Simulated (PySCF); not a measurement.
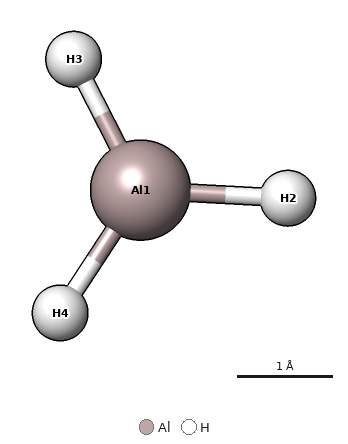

**Figure 1.** The structure (ball-and-stick view, seen on its broad side; atoms are numbered from 1 in the order of the input). Sticks mark near contacts. Bond lengths as drawn: Al–H 1.55 Å.

**AlH₃: NMR shielding calculation**

AlH₃, computed with GIAO B97-D/pcSseg-1 NMR shielding, non-relativistic, gas phase (PySCF 2.14.0).

Some settings of this run were made unusual or wrong on purpose. The geometry comes from this level: GFN2-xTB. Figures and captions count atoms from 1; the log counts them from 0 in places.

Input file:
```
{"job": {"kind": "nmr", "xc": "B97-D", "basis": "pcSseg-1", "pop": false, "grid": 0, "scf": {"max_cycle": 92}}, "charge": 0, "multiplicity": 1}
Al     0.002430     0.001137     0.012534
H     -1.318365    -0.813236    -0.048335
H      0.037646     1.463976    -0.507427
H      1.288523    -0.647105     0.593530
```

The first line tells a small driver script what to run in PySCF; the rest is the geometry in Å.

Machine: 1 CPU thread, shared host.

Run as:
```bash
OMP_NUM_THREADS=1 python <driver script> task.json out
```

Log:
```
final grid: 3488 points
cycle   1  E = -244.1661963859  dE = -2.062e-01  |g| = 1.740e-01  |ddm| = 1.680e+00
cycle   2  E = -244.1761214558  dE = -9.925e-03  |g| = 9.358e-02  |ddm| = 4.023e-01
cycle   3  E = -244.1796564560  dE = -3.535e-03  |g| = 1.575e-02  |ddm| = 1.566e-01
cycle   4  E = -244.1796903350  dE = -3.388e-05  |g| = 8.350e-04  |ddm| = 1.543e-02
cycle   5  E = -244.1796905512  dE = -2.162e-07  |g| = 1.119e-04  |ddm| = 1.196e-03
cycle   6  E = -244.1796905570  dE = -5.792e-09  |g| = 3.806e-06  |ddm| = 2.412e-04
cycle   7  E = -244.1796905570  dE = -5.855e-12  |g| = 8.444e-07  |ddm| = 7.697e-06
converged SCF energy = -244.1796905570

GIAO shielding tensors (ppm)
atom      isotropic    diamagn.    paramagn.     s11        s22        s33       span
  0 Al     281.228     794.362    -513.134    212.858    213.128    417.696    204.838
  1 H       26.375      28.764      -2.389     24.577     25.747     28.800      4.222
  2 H       26.372      28.763      -2.391     24.575     25.744     28.796      4.221
  3 H       26.373      28.761      -2.388     24.574     25.746     28.799      4.224
```

Outcome:

- outcome: converged
- total energy: −244.179691 hartree
- HOMO: −7.36 eV
- LUMO: −2.40 eV
- dipole moment: 0.00 D
- isotropic shielding, Al: 281.2 ppm
- isotropic shielding, H: 26.4 ppm
- peak memory: 0.24 GiB

What went wrong:

Some settings of this run were drawn to be unusual or wrong; see grid = 0. It converged; results that depend on the unusual settings are not reference values.

Cost: the B97-D/pcSseg-1 NMR shielding run behind this (4 atoms in its input) needed 0.29 s of wall time on one thread of Arm Neoverse V1. The machine was shared, so the time is rough.
